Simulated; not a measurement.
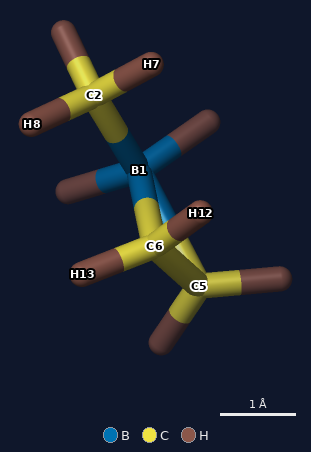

C$_{3}$H$_{9}$B (coarse preliminary run), before the saddle-point search. Style: stick. Shown from a free direction.

The reaction that was planned forms B1–C5, C2–C6 and breaks B1–C2 (atoms numbered from 1 in input order).

The calculation used an electronic-structure code, RKS PBE0-D4/def2-SVP.

Input
```yaml
crystal:
  periodic: [false, false, false]
  atoms:
    - {symbol: B, position_ang: [-0.497456, -0.546848, 0.387754]}
    - {symbol: C, position_ang: [0.697993, -1.035598, -0.785371]}
    - {symbol: H, position_ang: [-1.581187, -0.836773, -0.068211]}
    - {symbol: H, position_ang: [-0.105822, -1.054653, 1.415042]}
    - {symbol: C, position_ang: [-0.656151, 1.151036, 0.902127]}
    - {symbol: C, position_ang: [0.190640, 0.999573, -0.188360]}
    - {symbol: H, position_ang: [1.738356, -0.919932, -0.456870]}
    - {symbol: H, position_ang: [0.591284, -0.664039, -1.811532]}
    - {symbol: H, position_ang: [0.487834, -2.117936, -0.815485]}
    - {symbol: H, position_ang: [-0.249855, 1.280358, 1.906336]}
    - {symbol: H, position_ang: [-1.701163, 1.429860, 0.762505]}
    - {symbol: H, position_ang: [1.267789, 1.100624, -0.057510]}
    - {symbol: H, position_ang: [-0.182163, 1.214229, -1.190324]}
basis:
  gaussian: {orbitals: def2-SVP}
hamiltonian: {xc: pbe0, dispersion: d4}
saddle:
  f_tol: 0.04
  max_steps: 70
  order_check: false
  mode_guess:
    - [-0.7743, 1.2334, 0.9612]
    - [0.4525, 0.6531, -0.3986]
    - [0.0000, 0.0000, 0.0000]
    - [0.0000, 0.0000, 0.0000]
    - [0.0891, -0.9532, -0.2888]
    - [0.2326, -0.9332, -0.2738]
    - [0.0000, 0.0000, 0.0000]
    - [0.0000, 0.0000, 0.0000]
    - [0.0000, 0.0000, 0.0000]
    - [0.0000, 0.0000, 0.0000]
    - [0.0000, 0.0000, 0.0000]
    - [0.0000, 0.0000, 0.0000]
    - [0.0000, 0.0000, 0.0000]
```

What does the optimiser find from here?

Answer. The search converged after 18 steps with a largest force component of 0.00027 eV/Å and a curvature of −6.50 eV/Å² along the mode that it followed. The largest moves after the best rigid fit, 0.28 Å, are those of H8 and H9. By element the largest moves are H 0.28 Å, B 0.16 Å, C 0.13 Å. Near-neighbour distances that change, for instance: B1–C5 1.781 → 1.630 Å, B1–C2 1.745 → 1.870 Å, C5–C6 1.389 → 1.442 Å, B1–C6 1.788 → 1.831 Å. Among the angles between lasting bonds that change: B1–C2–H9 99.4° → 86.8°, B1–C2–H8 117.9° → 130.3°, C2–B1–C6 76.2° → 64.1°. The run took about 4 core-minutes on a shared host.

Final geometry:

```xyz
13

B    -0.6026   -0.5490    0.5096
C     0.7308   -0.9131   -0.7495
H    -1.6056   -0.9308   -0.0506
H    -0.0883   -1.2123    1.3804
C    -0.6461    1.0319    0.9046
C     0.1759    0.9112   -0.2743
H     1.7146   -0.9971   -0.2745
H     0.8500   -0.5566   -1.7800
H     0.2954   -1.9167   -0.8306
H    -0.1402    1.2929    1.8370
H    -1.6306    1.4844    0.7719
H     1.2324    1.1826   -0.2150
H    -0.2857    1.1724   -1.2289
```

After the run, drawn alike:

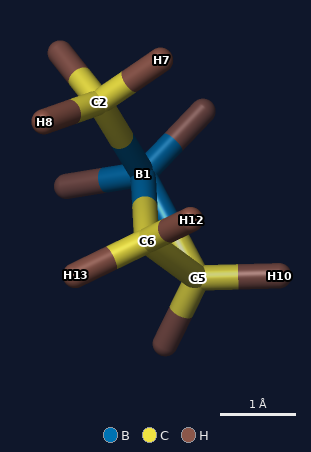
